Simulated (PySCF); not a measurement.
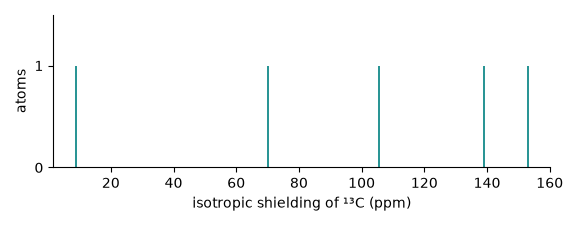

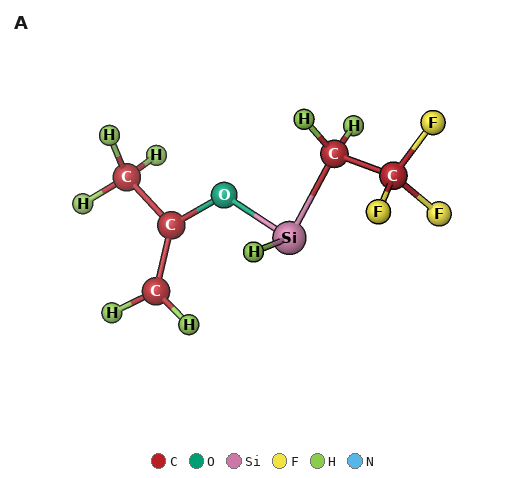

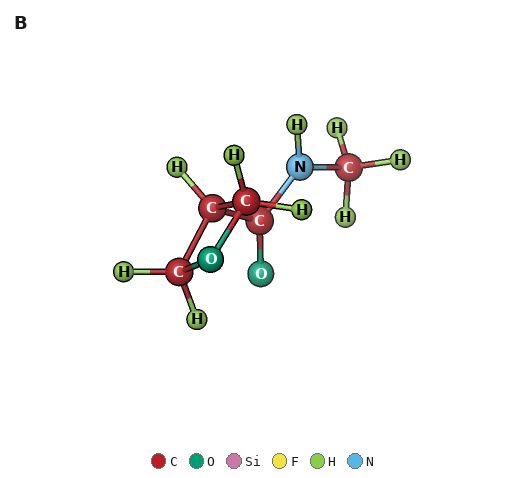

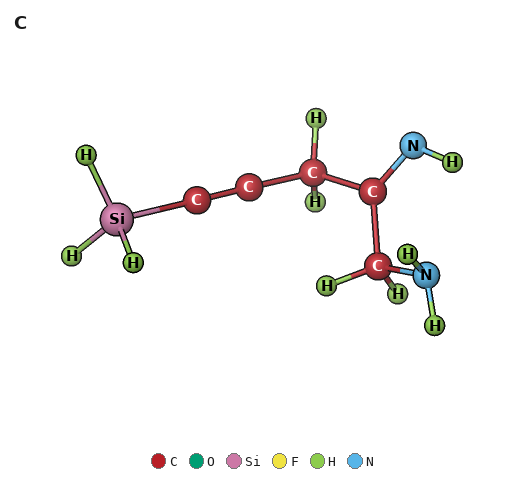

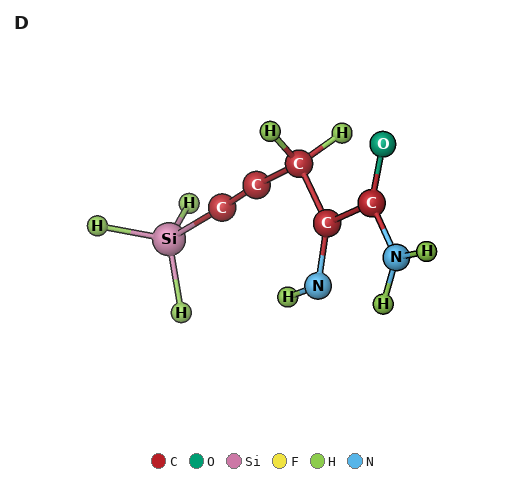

The sticks are computed shieldings of one of the molecules, for one fixed geometry (GFN2-xTB) with near-equal lines merged to their mean. Low shielding means a high chemical shift. Method: GIAO PBE0/pcSseg-1 NMR shielding, non-relativistic, gas phase (PySCF 2.14.0).

### Match the spectrum to a structure.

C, `[H]/N=C(\CN)CC#C[SiH3]`. Its 5 C atoms give lines at 8.8, 70.2, 105.6, 138.9, 152.9 ppm.

The geometry is semi-empirical. Around Si such bond lengths and angles can be off by a tenth of an ångström or more and by several degrees, and values that hang on the shape move with them.

Time and hardware: 4 timed runs behind this (PBE0/pcSseg-1 NMR shielding; inputs of 17 to 18 atoms) took 24 to 36 s of wall time each, on one thread of AMD EPYC 7R43 or Arm Neoverse V2. The hosts were shared with other jobs, which can slow a run.
